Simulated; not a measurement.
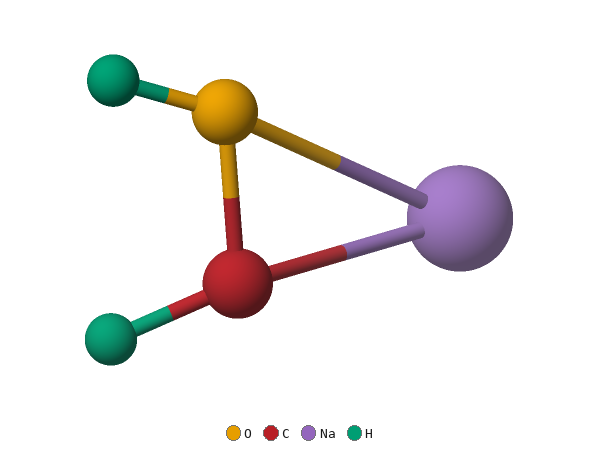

The picture shows the input geometry.

The calculation was set up as follows.

```yaml
crystal:
  periodic: [false, false, false]
  atoms:
    - {symbol: O, position_ang: [0.014480, -0.303930, 0.781720]}
    - {symbol: C, position_ang: [0.354360, 0.201530, -0.476120]}
    - {symbol: Na, position_ang: [-0.975450, 2.024290, 0.043060]}
    - {symbol: H, position_ang: [0.085250, -1.267160, 0.815480]}
    - {symbol: H, position_ang: [0.521360, -0.654730, -1.164140]}
basis:
  gaussian: {orbitals: def2-SVP}
magnetization: {spin_polarized: true, initial_magnetization: 1}
hamiltonian: {xc: pbe, dispersion: d4}
md: {n_steps: 40, timestep: 0.5, temperature: 300, ensemble: nvt_langevin, seed: 77, friction: 0.05, initial_velocities: maxwell_boltzmann}
```

It was started with:

```sh
dft run in.yaml --threads 2 --pin off --events-out ev --progress --plain --max-ram 3481MiB
```

Result (its end):

```
mean field -7519.12938770 eV, -276.3229083489 hartree, gradient 2.4e-5 eV, S^2 0.753510; 5 other end points of the search recorded, 0 dependent functions left out
the calculation of the forces begins
reference -7519.12944091 eV, -276.3229103045 hartree; 14, 13 occupied and 39, 40 virtual orbitals, 592 factors
md step    40: t =    20.00 fs  T =   270.1 K  F+E_penalty+E_count = -7519.18293023 eV  E_kin = 0.174597 eV  (126 SCF iters, 5 dispersion substeps)
Total energy: -7519.18298345 eV, -276.3248779563 hartree
Atom 0 at    -0.070644    -0.242387     0.785734 Å, force     0.159863    -0.494258     0.057093 eV/Å
Atom 1 at     0.322325     0.245047    -0.466631 Å, force     0.375607    -0.020837    -0.500372 eV/Å
Atom 2 at    -0.902127     2.002492     0.003185 Å, force    -0.292288     0.427054     0.052096 eV/Å
Atom 3 at     0.137498    -1.192047     0.967864 Å, force     0.005723     0.192461    -0.237810 eV/Å
Atom 4 at     0.784453    -0.507532    -1.178997 Å, force    -0.248904    -0.104419     0.628993 eV/Å
Dipole moment:    -0.286756     0.253508     0.374645 e Å
```

The calculation finished and met its thresholds.

Run time: the run behind this (5 atoms in its input) took 43 s (wall time) on 2 threads of Arm Neoverse V2. The host was shared with other jobs. The program was a development build.
